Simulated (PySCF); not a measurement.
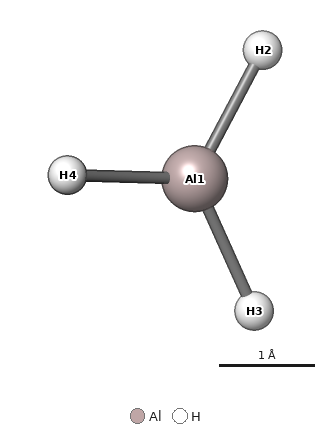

**Figure 1.** The input geometry (ball-and-stick view, seen at a tilt; atoms are numbered from 1 in the order of the input). Sticks mark near contacts.

AlH3: single-point calculation

System: AlH3.
Method: RKS PBE-D4/def2-TZVPP, density fitting (PySCF 2.14.0).

The geometry comes from this level: PBE0-D4/def2-TZVP.

The input
```python
import json, numpy as np
from pyscf import gto, scf, dft, mp, cc
EV, BOHR = 27.211386245988, 0.529177210903
mol = gto.M(atom="""
Al -0.844864 0.350052 -1.291340
H 0.107899 -0.600985 -2.129633
H -2.121969 -0.247177 -0.565217
H -0.520515 1.898371 -1.179197
""", basis="def2-tzvpp", charge=0, spin=0, max_memory=7225, verbose=0)
def mean_field(mol, dm=None):
    mf = dft.RKS(mol, xc="pbe").density_fit()
    mf.conv_tol = 1e-9; mf.grids.level = 4
    mf.kernel(dm0=dm)
    if not mf.converged: mf = mf.newton().run(mf.mo_coeff, mf.mo_occ)
    assert mf.converged
    return mf
def d4(mol):
    from pyscf.dispersion.dftd4 import DFTD4Dispersion
    real = gto.M(atom=[(mol.atom_pure_symbol(i), mol.atom_coord(i)) for i in range(4)], unit='B', charge=mol.charge, spin=None, basis='def2-svp', verbose=0)
    r = DFTD4Dispersion(real, xc="pbe", atm=True).get_dispersion(grad=True); return r["energy"], r["gradient"]
def energy_and_gradient(mol, dm=None):
    mf = mean_field(mol, dm); e, g = d4(mol)
    return mf, (mf.e_tot + e) * EV, (mf.nuc_grad_method().kernel()[:4] + g) * EV / BOHR
out = {}
mf = mean_field(mol); e = d4(mol)[0]
out.update(energy=(mf.e_tot + e) * EV, converged=True, dispersion=e * EV)
out['s2'] = mf.spin_square()[0]; out['nelec'] = mol.nelec
print(f"Total energy {out['energy']:.6f} eV, <S^2> {out['s2']:.4f}")
json.dump(out, open("out.json", "w"), default=float)
```

Launch command:
```bash
OMP_NUM_THREADS=4 python run.py
```

What the program printed
```
Total energy -6640.998239 eV, <S^2> 0.0000
```

Summary

```tsv
quantity	value
outcome	converged
total energy	−6640.9982 eV
dispersion energy	−0.0290 eV
hardware	4 threads of AMD EPYC, 23 GiB of memory available, shared host
wall time	2 s (CPU time 4.8 s)
peak memory	0.33 GiB
```
